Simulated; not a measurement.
## Geometry relaxation, with input and output: SiNH₄Cl

SiNH₄Cl, computed with RKS LDA/def2-SVP.

The input holds or restrains some coordinates. It belongs to a series of runs on one base structure; here: pulled along the bonds that form and break, towards end A. Figures and captions count atoms from 1; the log counts them from 0 in places.

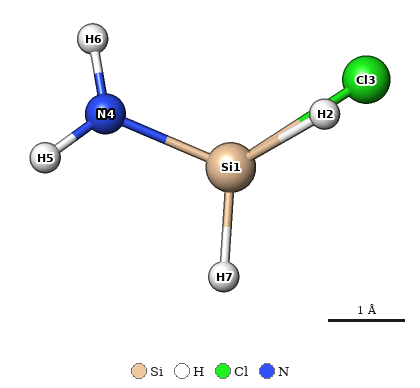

*The input geometry (ball-and-stick view, seen at a tilt; atoms are numbered from 1 in the order of the input).*

Bond lengths as drawn: Cl–Si 2.33 Å, H–N 1.06 Å, H–Si 1.46 to 1.66 Å and N–Si 1.82 Å.

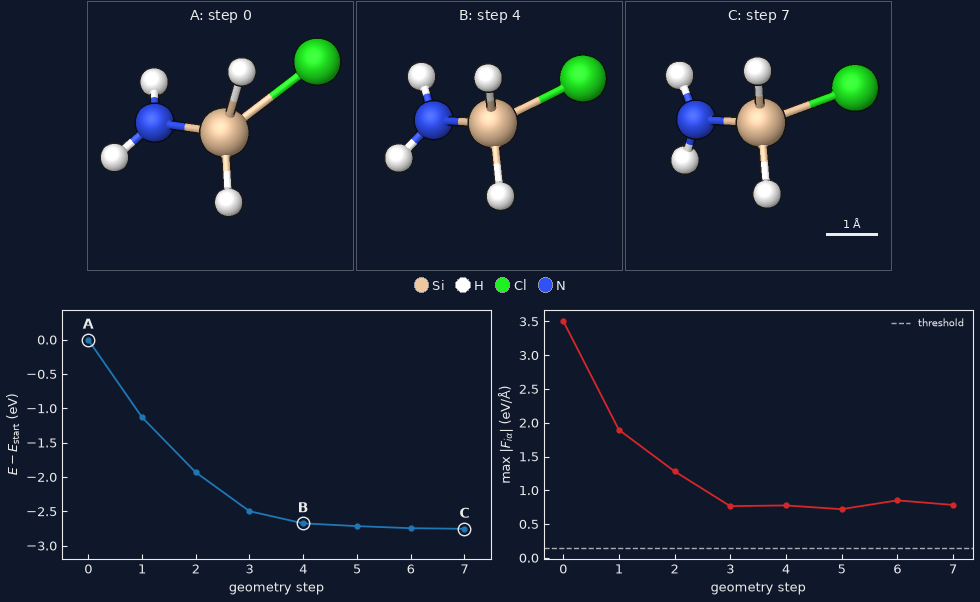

*Frames of the restrained relaxation (ball-and-stick view, seen at a tilt) above the curves, on which the letters mark them (the first geometry is step 0 here and step 1 in the log).*

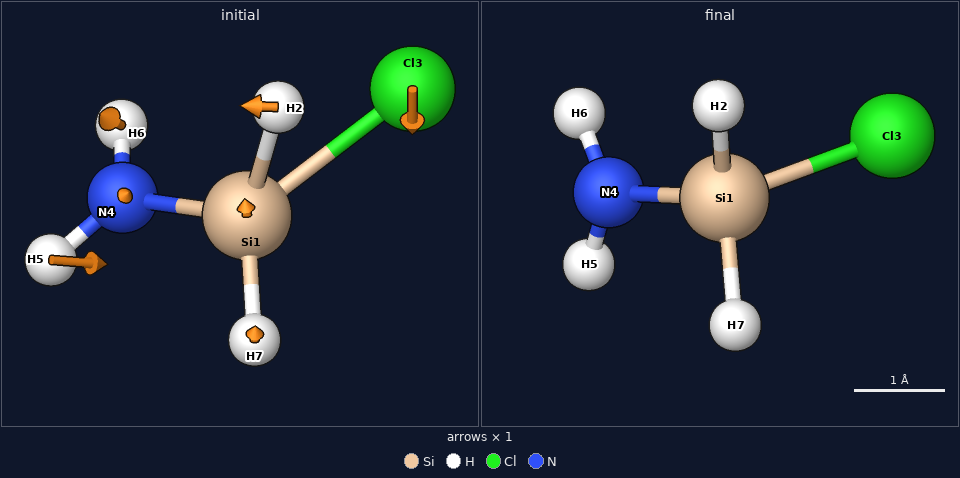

*Before (left) and after (right) the restrained relaxation, at one scale (ball-and-stick view, seen at a tilt). The orange arrows give the displacements, at true length.*

H5 moves most after the best rigid fit: 0.78 Å. By element the largest moves are H 0.78 Å, Cl 0.74 Å, Si 0.23 Å, N 0.19 Å. Among the contacts that change: Si1–Cl3 2.330 → 2.105 Å, Si1–H2 1.660 → 1.463 Å, Si1–N4 1.819 → 1.703 Å, Si1–H7 1.459 → 1.501 Å. Among the angles that change: H2–Si1–Cl3 52.9° → 91.8°, Cl3–Si1–H7 122.4° → 109.7°, H5–N4–H6 120.0° → 112.6°. After 7 geometry steps the energy has fallen by 2.754 eV. Largest force component: 3.5 eV/Å at the start, 0.78 eV/Å at the end. (Atoms are counted from 1 in the order of the input.)

These pictures come from the run below.

### The input
```yaml
crystal:
  periodic: [false, false, false]
  atoms:
    - { symbol: Si, position_ang: [0.0, 0.0, 0.0] }
    - { symbol: H, position_ang: [0.6625, 0.0, 1.522] }
    - { symbol: Cl, position_ang: [2.2646, 0.0, 0.5484] }
    - { symbol: "N", position_ang: [-0.8572, 1.4851, -0.6061] }
    - { symbol: H, position_ang: [-1.8773, 1.43, -0.8888] }
    - { symbol: H, position_ang: [-0.3367, 2.4058, -0.6766] }
    - { symbol: H, position_ang: [-0.6877, -1.1914, -0.4862] }
basis:
  gaussian: { orbitals: def2-SVP }
hamiltonian:
  xc: lda
relax:
  f_tol: 0.15
  max_steps: 25
  restrain:
    - { distance: [1, 2], at: 2.57, k: 30.0 }
    - { distance: [0, 1], at: 1.46, k: 30.0 }
    - { distance: [0, 2], at: 2.13, k: 30.0 }
```

Launched with:
```bash
dft run input.yaml --threads 1 --pin off --max-ram 2048MiB --backend cpu --events-out ev --progress --plain --runs-dir out
```

### The program's output
```
The last accepted step is kept in [file] (removed where the run ends without a failure and the disk answers)
Engine: dft, aarch64-unknown-linux-gnu
Functional definition: SPW92
  exchange = slater_x
  correlation = pw_c
795 factors; their error is unknown
mean field evaluation 1: about -21854.4924 eV, gradient 5.9e1 eV
mean field evaluation 2: about -21802.8535 eV, gradient 1.3e2 eV
mean field evaluation 4: about -21860.7329 eV, gradient 1.8e1 eV
mean field evaluation 8: about -21861.7469 eV, gradient 1.2e-1 eV
mean field evaluation 16: about -21861.6876 eV, gradient 6.3e-4 eV
mean field -21861.68762374 eV, -803.4022017884 hartree, gradient 3.6e-5 eV, S^2 0.000000; 0 other end points of the search recorded, 0 dependent functions left out
the calculation of the forces begins
reference -21861.68765284 eV, -803.4022028579 hartree; 21, 21 occupied and 49, 49 virtual orbitals, 795 factors
relax step   1: F+E_penalty+E_count = -21861.68762374 eV  Δ(F+E_penalty+E_count) = +0.000e0 eV  max|allowed force component| = 3.509e0 eV/Å  E_restraint = 8.45090694 eV  max|allowed force component, restraints' pulls added| = 2.343e1 eV/Å  Δτ_max = 0.0000 Å  (27 SCF iters, accepted)
  distance H 1 - Cl 2 = 1.8747 Å
  distance Si 0 - H 1 = 1.6599 Å
  distance Si 0 - Cl 2 = 2.3301 Å
these checks for a lower state are left out or cut short: starts, cluster_reference, orbital_swaps, neighbouring_geometries, increment
795 factors; their error is unknown
mean field -21862.81628724 eV, -803.4436794071 hartree, gradient 6.8e-6 eV, S^2 0.000000; 0 other end points of the search recorded, 0 dependent functions left out
the calculation of the forces begins
reference -21862.81631660 eV, -803.4436804858 hartree; 21, 21 occupied and 49, 49 virtual orbitals, 795 factors
relax step   2: F+E_penalty+E_count = -21862.81628724 eV  Δ(F+E_penalty+E_count) = -1.129e0 eV  max|allowed force component| = 1.896e0 eV/Å  E_restraint = 2.59030629 eV  max|allowed force component, restraints' pulls added| = 1.195e1 eV/Å  Δτ_max = 0.1996 Å  (33 SCF iters, accepted)
  distance H 1 - Cl 2 = 2.2050 Å
  distance Si 0 - H 1 = 1.5560 Å
  distance Si 0 - Cl 2 = 2.3039 Å
these checks for a lower state are left out or cut short: starts, cluster_reference, orbital_swaps, neighbouring_geometries, increment
795 factors; their error is unknown
mean field evaluation 32: about -21863.6186 eV, gradient 1.4e-3 eV
mean field -21863.61862252 eV, -803.4731646845 hartree, gradient 2.0e-5 eV, S^2 0.000000; 0 other end points of the search recorded, 0 dependent functions left out
the calculation of the forces begins
reference -21863.61865206 eV, -803.4731657704 hartree; 21, 21 occupied and 49, 49 virtual orbitals, 795 factors
relax step   3: F+E_penalty+E_count = -21863.61862252 eV  Δ(F+E_penalty+E_count) = -8.023e-1 eV  max|allowed force component| = 1.281e0 eV/Å  E_restraint = 0.27482116 eV  max|allowed force component, restraints' pulls added| = 3.518e0 eV/Å  Δτ_max = 0.1949 Å  (28 SCF iters, accepted)
  distance H 1 - Cl 2 = 2.4730 Å
  distance Si 0 - H 1 = 1.5137 Å
  distance Si 0 - Cl 2 = 2.2076 Å
these checks for a lower state are left out or cut short: starts, cluster_reference, orbital_swaps, neighbouring_geometries, increment
795 factors; their error is unknown
mean field -21864.18456199 eV, -803.4939625766 hartree, gradient 2.5e-5 eV, S^2 0.000000; 0 other end points of the search recorded, 0 dependent functions left out
the calculation of the forces begins
reference -21864.18459128 eV, -803.4939636528 hartree; 21, 21 occupied and 49, 49 virtual orbitals, 795 factors
relax step   4: F+E_penalty+E_count = -21864.18456199 eV  Δ(F+E_penalty+E_count) = -5.659e-1 eV  max|allowed force component| = 7.656e-1 eV/Å  E_restraint = 0.01002500 eV  max|allowed force component, restraints' pulls added| = 9.878e-1 eV/Å  Δτ_max = 0.1961 Å  (27 SCF iters, accepted)
  distance H 1 - Cl 2 = 2.5809 Å
  distance Si 0 - H 1 = 1.4834 Å
  distance Si 0 - Cl 2 = 2.1288 Å
these checks for a lower state are left out or cut short: starts, cluster_reference, orbital_swaps, neighbouring_geometries, increment
795 factors; their error is unknown
mean field -21864.36169992 eV, -803.5004722755 hartree, gradient 2.5e-5 eV, S^2 0.000000; 0 other end points of the search recorded, 0 dependent functions left out
the calculation of the forces begins
reference -21864.36172874 eV, -803.5004733346 hartree; 21, 21 occupied and 49, 49 virtual orbitals, 795 factors
relax step   5: F+E_penalty+E_count = -21864.36169992 eV  Δ(F+E_penalty+E_count) = -1.771e-1 eV  max|allowed force component| = 7.762e-1 eV/Å  E_restraint = 0.02984787 eV  max|allowed force component, restraints' pulls added| = 6.293e-1 eV/Å  Δτ_max = 0.1728 Å  (25 SCF iters, accepted)
  distance H 1 - Cl 2 = 2.6053 Å
  distance Si 0 - H 1 = 1.4679 Å
  distance Si 0 - Cl 2 = 2.1039 Å
these checks for a lower state are left out or cut short: starts, cluster_reference, orbital_swaps, neighbouring_geometries, increment
795 factors; their error is unknown
mean field -21864.40201504 eV, -803.5019538287 hartree, gradient 1.7e-5 eV, S^2 0.000000; 0 other end points of the search recorded, 0 dependent functions left out
the calculation of the forces begins
reference -21864.40204368 eV, -803.5019548812 hartree; 21, 21 occupied and 49, 49 virtual orbitals, 795 factors
relax step   6: F+E_penalty+E_count = -21864.40201504 eV  Δ(F+E_penalty+E_count) = -4.032e-2 eV  max|allowed force component| = 7.209e-1 eV/Å  E_restraint = 0.02634912 eV  max|allowed force component, restraints' pulls added| = 4.155e-1 eV/Å  Δτ_max = 0.2000 Å  (32 SCF iters, accepted)
  distance H 1 - Cl 2 = 2.5983 Å
  distance Si 0 - H 1 = 1.4670 Å
  distance Si 0 - Cl 2 = 2.0999 Å
these checks for a lower state are left out or cut short: starts, cluster_reference, orbital_swaps, neighbouring_geometries, increment
795 factors; their error is unknown
mean field -21864.43229878 eV, -803.5030667356 hartree, gradient 6.5e-6 eV, S^2 0.000000; 0 other end points of the search recorded, 0 dependent functions left out
the calculation of the forces begins
reference -21864.43232718 eV, -803.5030677794 hartree; 21, 21 occupied and 49, 49 virtual orbitals, 795 factors
relax step   7: F+E_penalty+E_count = -21864.43229878 eV  Δ(F+E_penalty+E_count) = -3.028e-2 eV  max|allowed force component| = 8.512e-1 eV/Å  E_restraint = 0.02417284 eV  max|allowed force component, restraints' pulls added| = 1.943e-1 eV/Å  Δτ_max = 0.2000 Å  (27 SCF iters, accepted)
  distance H 1 - Cl 2 = 2.5989 Å
  distance Si 0 - H 1 = 1.4672 Å
  distance Si 0 - Cl 2 = 2.1030 Å
these checks for a lower state are left out or cut short: starts, cluster_reference, orbital_swaps, neighbouring_geometries, increment
795 factors; their error is unknown
mean field evaluation 64: about -21864.4327 eV, gradient 4.4e0 eV
mean field -21864.44156261 eV, -803.5034071752 hartree, gradient 2.3e-5 eV, S^2 0.000000; 0 other end points of the search recorded, 0 dependent functions left out
the calculation of the forces begins
reference -21864.44159093 eV, -803.5034082158 hartree; 21, 21 occupied and 49, 49 virtual orbitals, 795 factors
relax step   8: F+E_penalty+E_count = -21864.44156261 eV  Δ(F+E_penalty+E_count) = -9.264e-3 eV  max|allowed force component| = 7.836e-1 eV/Å  E_restraint = 0.02317696 eV  max|allowed force component, restraints' pulls added| = 9.406e-2 eV/Å  Δτ_max = 0.0863 Å  (25 SCF iters, accepted)
  distance H 1 - Cl 2 = 2.5998 Å
  distance Si 0 - H 1 = 1.4628 Å
  distance Si 0 - Cl 2 = 2.1046 Å
795 factors; their error is unknown
mean field -21864.44156261 eV, -803.5034071752 hartree, gradient 2.2e-5 eV, S^2 0.000000; 1 other end points of the search recorded, 0 dependent functions left out
the calculation of the forces begins
reference -21864.44159093 eV, -803.5034082158 hartree; 21, 21 occupied and 49, 49 virtual orbitals, 795 factors
Total energy: -21864.44159093 eV, -803.5034082158 hartree
Atom 0 at     0.048869     0.074609     0.209624 Å, force     0.757797    -0.081284    -0.315329 eV/Å
Atom 1 at     0.272147     0.181262     1.651395 Å, force    -0.599646     0.084546     0.783600 eV/Å
Atom 2 at     2.116394    -0.033257    -0.168478 Å, force    -0.170813    -0.039211    -0.481447 eV/Å
Atom 3 at    -0.804563     1.395490    -0.444685 Å, force    -0.023835    -0.024443     0.032820 eV/Å
Atom 4 at    -1.260187     1.322513    -1.357763 Å, force     0.016333     0.016285    -0.024250 eV/Å
Atom 5 at    -0.581848     2.362354    -0.191815 Å, force    -0.002993    -0.002867    -0.010681 eV/Å
Atom 6 at    -0.622613    -1.173472    -0.285578 Å, force     0.023159     0.046972     0.015287 eV/Å
Dipole moment:    -0.445865     0.302123    -0.159602 e Å
```

### Trajectory as extended XYZ (Å, eV, eV/Å), 8 frames, from step=1 to step=8
```
7
Properties=species:S:1:pos:R:3:forces:R:3 step=1 energy=-21861.68762
Si    0.0000    0.0000    0.0000    0.5770   2.7344   3.5087
H     0.6625    0.0000    1.5220   -3.2093  -0.1034  -0.7397
Cl    2.2646    0.0000    0.5484    0.9507   0.0736  -2.3967
N    -0.8572    1.4851   -0.6061    1.2206  -1.0691   0.0863
H    -1.8773    1.4300   -0.8888    1.5469   0.2169   0.1017
H    -0.3367    2.4058   -0.6766   -1.0667  -1.1387   0.1429
H    -0.6877   -1.1914   -0.4862   -0.0191  -0.7135  -0.7033
7
Properties=species:S:1:pos:R:3:forces:R:3 step=2 energy=-21862.81629
Si    0.0648    0.0250    0.0735    0.2503   1.7579   1.4201
H     0.4703   -0.0011    1.5756   -1.8959  -0.0201  -0.4288
Cl    2.3435    0.0016    0.4124   -0.8311   0.1283  -1.8018
N    -0.8357    1.4666   -0.6025    1.3170  -1.1707   0.4868
H    -1.8539    1.4265   -0.8860    1.4721  -0.0023   0.1707
H    -0.3474    2.3934   -0.6737   -0.7904  -0.8359   0.1515
H    -0.6733   -1.1825   -0.4866    0.4779   0.1429   0.0015
7
Properties=species:S:1:pos:R:3:forces:R:3 step=3 energy=-21863.61862
Si    0.1312    0.0503    0.1261   -0.4849   0.9663   0.2132
H     0.2836    0.0036    1.6314   -0.9403   0.0092  -0.1032
Cl    2.3350    0.0161    0.2505   -1.2814   0.1799  -1.2008
N    -0.7913    1.4375   -0.5829    1.2414  -0.9428   0.4939
H    -1.7954    1.4078   -0.8813    1.1171  -0.2421   0.1623
H    -0.3564    2.3743   -0.6600   -0.3687  -0.3883   0.1638
H    -0.6385   -1.1602   -0.4710    0.7168   0.4177   0.2708
7
Properties=species:S:1:pos:R:3:forces:R:3 step=4 energy=-21864.18456
Si    0.1010    0.0631    0.1878   -0.0638   0.5312  -0.6465
H     0.1843    0.0111    1.6680   -0.6419  -0.0083   0.3975
Cl    2.2277    0.0591    0.0921   -0.7656   0.1354  -0.6774
N    -0.7235    1.4152   -0.5813    0.7229  -0.6326   0.4229
H    -1.7051    1.3739   -0.8983    0.4735  -0.1984   0.0426
H    -0.3399    2.3676   -0.6090   -0.0801  -0.1467   0.1546
H    -0.5763   -1.1605   -0.4466    0.3550   0.3194   0.3063
7
Properties=species:S:1:pos:R:3:forces:R:3 step=5 energy=-21864.36170
Si    0.0572    0.0648    0.2016    0.7762   0.0135  -0.4703
H     0.1693    0.0411    1.6651   -0.5811   0.0007   0.7192
Cl    2.1482    0.1024   -0.0284   -0.3261  -0.0363  -0.4388
N    -0.6666    1.3988   -0.5843   -0.1454   0.4230   0.0536
H    -1.5981    1.3209   -1.0232    0.4376   0.0436   0.1072
H    -0.3504    2.3789   -0.4463   -0.2461  -0.6293  -0.0594
H    -0.5914   -1.1774   -0.3718    0.0848   0.1848   0.0885
7
Properties=species:S:1:pos:R:3:forces:R:3 step=6 energy=-21864.40201
Si    0.0588    0.0642    0.2042    0.7068   0.0706  -0.2985
H     0.2150    0.0936    1.6626   -0.5766   0.0093   0.7209
Cl    2.1389    0.0554   -0.0834   -0.1721  -0.0718  -0.4756
N    -0.7157    1.4015   -0.5107   -0.3302   0.0506  -0.1681
H    -1.4878    1.3123   -1.1898    0.4155   0.0121   0.2406
H    -0.4289    2.3709   -0.3354   -0.0838  -0.1243  -0.0298
H    -0.6121   -1.1685   -0.3347    0.0403   0.0535   0.0104
7
Properties=species:S:1:pos:R:3:forces:R:3 step=7 energy=-21864.43230
Si    0.0471    0.0714    0.2126    0.8512  -0.0448  -0.2484
H     0.2578    0.1399    1.6630   -0.6118   0.0606   0.7080
Cl    2.1182    0.0096   -0.1470   -0.1495  -0.0870  -0.4649
N    -0.7651    1.4015   -0.4638   -0.1943  -0.0014  -0.0230
H    -1.3305    1.3008   -1.3127    0.1060   0.0643   0.0658
H    -0.5286    2.3716   -0.2373   -0.0297  -0.0298  -0.0447
H    -0.6307   -1.1653   -0.3019    0.0280   0.0381   0.0072
7
Properties=species:S:1:pos:R:3:forces:R:3 step=8 energy=-21864.44156
Si    0.0489    0.0746    0.2096    0.7578  -0.0813  -0.3153
H     0.2721    0.1813    1.6514   -0.5996   0.0845   0.7836
Cl    2.1164   -0.0333   -0.1685   -0.1708  -0.0392  -0.4814
N    -0.8046    1.3955   -0.4447   -0.0238  -0.0244   0.0328
H    -1.2602    1.3225   -1.3578    0.0163   0.0163  -0.0243
H    -0.5818    2.3624   -0.1918   -0.0030  -0.0029  -0.0107
H    -0.6226   -1.1735   -0.2856    0.0232   0.0470   0.0153
```

### Key numbers

| quantity | value |
| --- | --- |
| outcome | converged under the restraints of the input |
| total energy | −21864.4416 eV |
| mean-field energy | −21864.4416 eV |
| largest force (length of the vector) at the end, held atoms and coordinates included | 0.990 eV/Å |
| hardware | 1 thread of Arm Neoverse N1, 24 GiB of memory available, shared host |
| wall time | 17 s |
| peak memory | 0.13 GiB |
